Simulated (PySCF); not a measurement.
C$_{4}$H$_{4}$F$_{4}$S (SMILES FCC(=S)CC(F)(F)F)

Input file:

```
{"job": {"kind": "nmr", "xc": "PBE0", "basis": "pcSseg-1", "pop": false}, "charge": 0, "multiplicity": 1}
F     -1.406600    -0.319700     1.636500
C     -1.634500     0.368000     0.476300
C     -0.791700    -0.138300    -0.654600
S     -1.248000     0.081000    -2.190700
C      0.505000    -0.804000    -0.296300
C      1.582200     0.232500     0.013200
F      1.230500     1.068700     0.997300
F      1.872300     0.994300    -1.047800
F      2.723000    -0.354500     0.392900
H     -1.393300     1.421700     0.678200
H     -2.700400     0.281900     0.241400
H      0.867700    -1.405700    -1.131600
H      0.389500    -1.425300     0.596100
```

Command:

```sh
OMP_NUM_THREADS=1 python probes_run.py task.json out
```

Geometry: GFN2-xTB, NEB image 0 of 0 to 8.

Computed with PBE0/pcSseg-1, SCF density, gas phase, non-relativistic in PySCF 2.14.0.

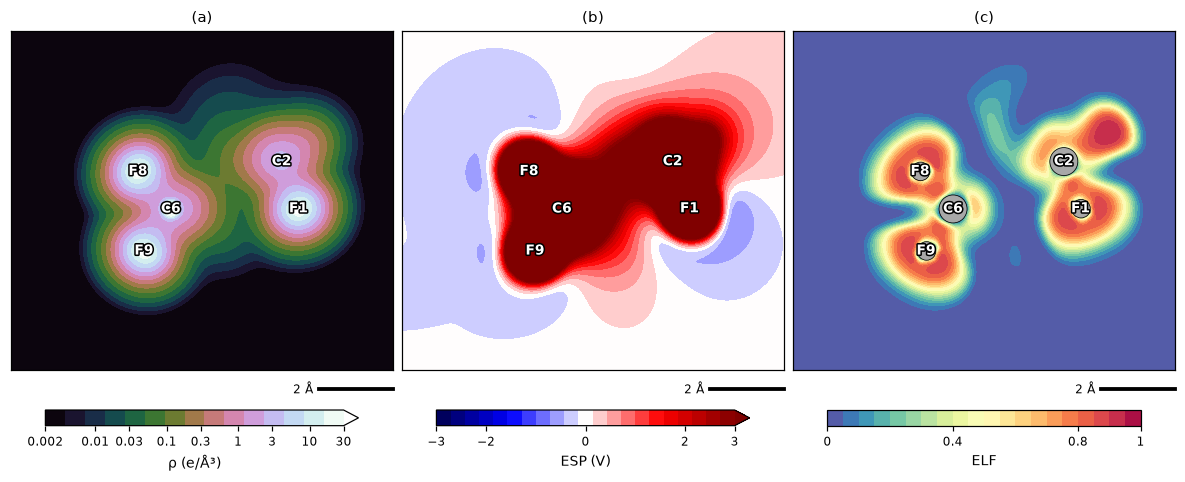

Figure 1. (a) total electron density; (b) molecular electrostatic potential; (c) ELF on the plane of atoms F8, C6 and F9. Grey discs cover the atomic cores in the ELF map.

What do the fields say about this system?

Answer.
- The section cuts through F and C sites.
- C–F (1.34 Å): the density is about 2.4 e/Å³ at the midpoint; the ELF peaks at about 0.85 between the atoms (a polar covalent bond).
- The ELF also peaks beside F9, F1 and F8, away from the bonds: lone-pair regions.
- In this plane, outside the dense part of the molecule, the potential is most negative (−0.7 V) near F1.

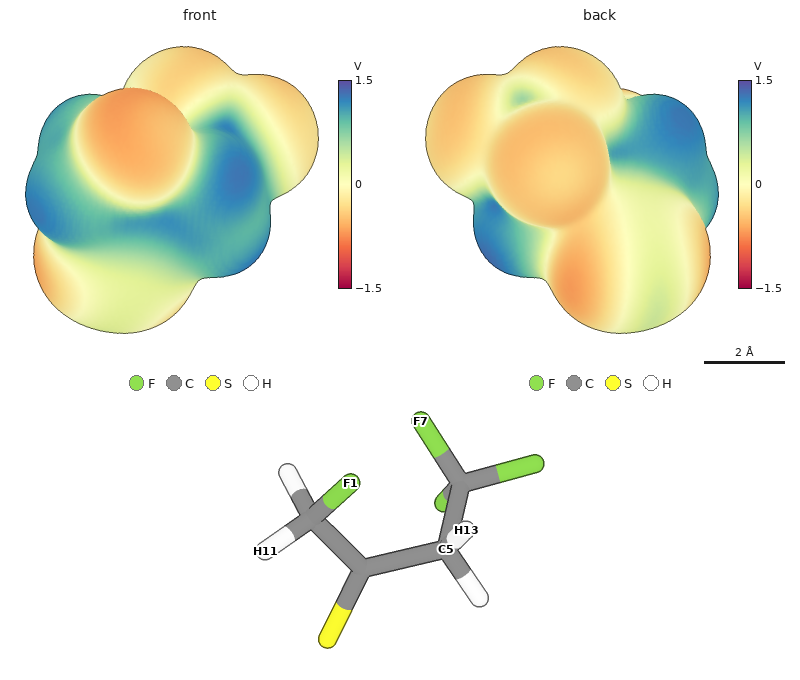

Figure 2. The electrostatic potential painted on the density surface at 0.002 e/bohr³, seen from the front and from behind; red is negative and blue positive. The bare structure is drawn below in the same view.

Describe the electrostatic potential map.

Answer. The most negative region (about −0.7 V) lies over F1 and S4, the most positive (about +1.3 V) over the C and H atoms.

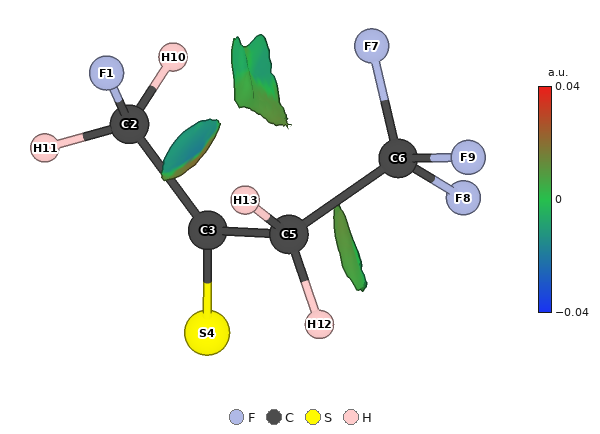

Figure 3. Non-covalent interaction (NCI) plot: the surface where the reduced density gradient is 0.6, for densities under 0.05 a.u., coloured by sign(λ₂)ρ; seen at a tilt.

Identify the weak interactions.

Answer.
- Between H13 and C5 on one side and F1 on the other: a weak contact, attractive (blue-green) on one side and crowded (olive to red) on the other
- Between F7 and C6 on one side and C2 and H10 on the other: a weak contact, attractive (blue-green) on one side and crowded (olive to red) on the other
- Between F8 and C6 on one side and C3 and C5 on the other: a weak contact (green)

Time and hardware: the PBE0/pcSseg-1 NMR shielding run behind this (13 atoms in its input) took 25 s (wall time) on one thread of Arm Neoverse V2, with a peak memory of 0.82 GiB. The host was shared with other jobs, which can slow a run.
